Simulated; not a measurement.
## Single-point calculation, with input and output: B$_{2}$O$_{2}$

The run: single-point calculation of B$_{2}$O$_{2}$ (diboron dioxide), multiplicity 3. Method and program: r2SCAN/aug-cc-pVDZ, UKS.

The run did not end well. The geometry is that of the parent species in another charge or spin state. The geometry comes from this level: PBE0-D4/def2-TZVP.

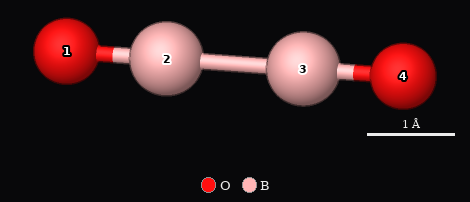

**Figure 1.** The structure as given in the input (ball-and-stick view, seen at a tilt; atoms are numbered from 1 in the order of the input).

## The input
```yaml
crystal:
  periodic: [false, false, false]
  atoms:
    - symbol: O
      position_ang: [-0.743090, 0.459760, 1.817650]
    - symbol: B
      position_ang: [-0.302300, 0.187070, 0.739120]
    - symbol: B
      position_ang: [0.302150, -0.186920, -0.739220]
    - symbol: O
      position_ang: [0.743230, -0.459920, -1.817550]
basis:
  gaussian: {orbitals: aug-cc-pVDZ}
accuracy: high
output: {orbitals: {seedname: orbitals}}
magnetization: {spin_polarized: true, initial_magnetization: 2}
hamiltonian: {xc: r2scan}
```

Hardware: 1 thread of Intel Xeon (Granite Rapids), 12 GiB of memory available, shared host.

Run as:
```bash
dft run in.yaml --threads 1 --pin off --max-ram 3480MiB --events-out events.jsonl --progress --plain --runs-dir runs
```

## The program's output
```
Functional definition: r2SCAN
  name "r2SCAN"
  parameter k0 = 0.174
  parameter k1 = 0.065
  parameter a1 = 4.9479
  exchange = r2scan_x(k0 = k0, k1 = k1, a1 = a1)
  correlation = r2scan_c
1577 factors; integrals over basis functions are off by at most 2.7e-9 eV
mean field evaluation 1: about -5435.5048 eV, gradient 3.6e1 eV
mean field evaluation 2: about -5421.0777 eV, gradient 7.1e1 eV
mean field evaluation 4: about -5440.3034 eV, gradient 3.4e0 eV
mean field evaluation 8: about -5440.3792 eV, gradient 7.0e-1 eV
mean field evaluation 16: about -5440.6842 eV, gradient 1.3e-5 eV
mean field evaluation 32: about -5440.6842 eV, gradient 2.4e-4 eV
mean field evaluation 64: about -5440.6842 eV, gradient 2.6e-2 eV
mean field evaluation 96: about -5440.6842 eV, gradient 1.6e-5 eV
mean field evaluation 128: about -5440.6655 eV, gradient 1.8e0 eV
mean field evaluation 160: about -5440.1364 eV, gradient 5.9e0 eV
mean field evaluation 192: about -5440.6842 eV, gradient 3.1e-6 eV
```

## What the run reported

```tsv
quantity	value
outcome	stopped at the time limit
wall time	3.4 min
peak memory	0.4 GiB
```

## What went wrong

The run was cut off by its time limit, so the output is incomplete.
